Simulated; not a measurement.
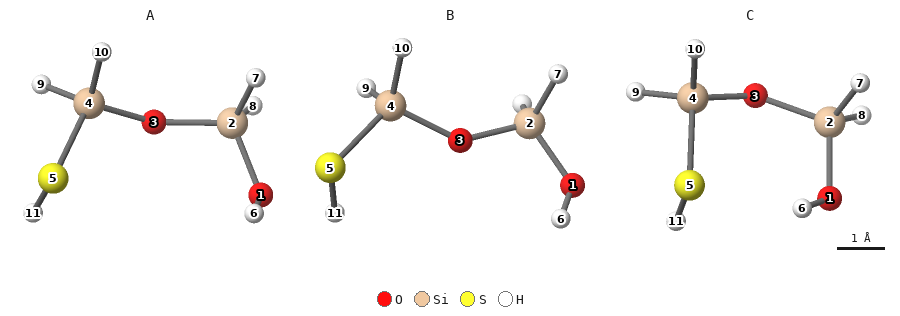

3 geometries from one relaxation of Si2H6SO2 (coarse preliminary run), in shuffled order. A ball-and-stick model, seen at a tilt.

The start comes from a force field.

The calculation used an electronic-structure code, RKS PBE-D4/def2-SVP. Settings: force threshold 0.03 eV/Å; at most 200 steps.

**Order the frames from highest to lowest energy.**

B, A, C. They are steps 0, 12, 26, at +47.0 kJ/mol, +10.9 kJ/mol relative to the last. The energy falls by 47.0 kJ/mol in 23 accepted moves (26 points after the start). The largest force component goes from 1.9 to 0.011 eV/Å. The line search rejected the trial steps at points 6, 14, 21 of the run, counted from 0. The largest moves after the best rigid fit, 1.32 Å, are those of S5 and H6. By element the largest moves are S 1.32 Å, H 1.31 Å, O 1.27 Å, Si 0.23 Å. Near-neighbour distances that change, for instance: Si4–S5 2.071 → 2.180 Å, Si2–O3 1.631 → 1.692 Å, O1–Si2 1.614 → 1.669 Å, Si2–H8 1.445 → 1.492 Å. Among the angles between lasting bonds that change: S5–Si4–H10 113.3° → 103.3°, Si2–O1–H6 120.2° → 112.6°, Si2–O3–Si4 140.0° → 132.9°. Among other motions, groups turn about O3–Si4 by about 135°, Si2–O3 by about 125°, O1–Si2 by about 30°.

Cost: a run of the calculation behind this (11 atoms in its input) took 41 s of wall time on 4 threads of Intel Xeon Platinum 8375C. Launch command: `dft run in.yaml --threads 4 --pin off --events-out ev --progress --plain --max-ram 10444MiB`. The host was shared with other jobs. The program was a development build.
